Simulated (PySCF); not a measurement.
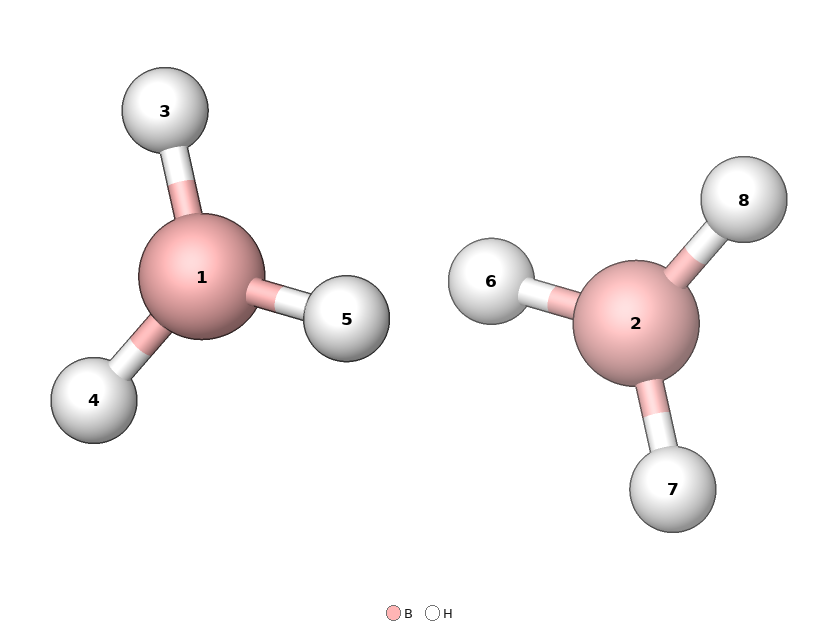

Numbered structure. The computed geometry is a stationary point of B3LYP/def2-TZVP, a saddle point of order 2.

Give the bond lengths.

```tsv
bond	length (Å)	order
B1–H3	1.189	single
B1–H4	1.189	single
B1–H5	1.189	single
B2–H6	1.189	single
B2–H7	1.189	single
B2–H8	1.189	single
```

The calculation behind this (8 atoms in its input) took 25 s of wall time on 4 threads of Arm Neoverse V2. The host was shared with other jobs.
